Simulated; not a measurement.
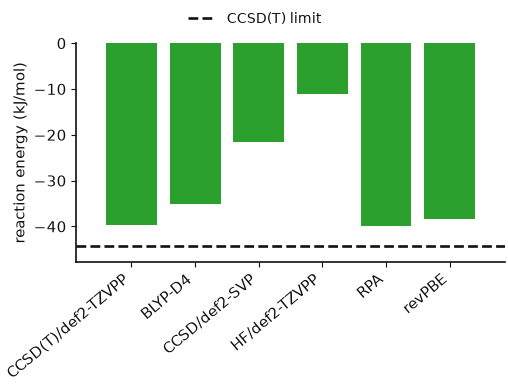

Electronic reaction energy of CH₆AlBO (OC[BH][AlH2]) + HCl (Cl) → CH₅AlBCl ([AlH2][BH]CCl) + H₂O (O) (SMILES in brackets) at several levels (functionals in def2-TZVPP unless a basis is named), isolated molecules at PBE0-D4 triple-zeta geometries, minima by their frequencies, no zero-point or thermal terms. The line is frozen-core CCSD(T) at the basis limit (MP2 extrapolated from triple and quadruple zeta, plus CCSD(T) less MP2 in a smaller set). RPA holds a correlation term that converges slowly with the basis, so part of the distance to the limit is basis error. No dispersion term is added to revPBE. The distance of CCSD(T)/def2-TZVPP and CCSD/def2-SVP to the limit includes basis error. The limit lies 4.6 kJ/mol from CCSD(T)/def2-TZVPP, so the line itself is uncertain by a part of that.

> What range do the values span, the line included?

From −44.3 kJ/mol (CCSD(T) limit) to −11.0 kJ/mol (HF/def2-TZVPP).

> What do zero-point energy and temperature add?

Zero-point change 7.1 kJ/mol; at 298.15 K and 1 bar the CCSD(T) limit plus thermal terms gives an enthalpy of reaction of −37.4 and a free energy of −37.5 kJ/mol (harmonic PBE0-D4 modes, ideal gas).

Known limits of this run: one conformer of each flexible molecule.
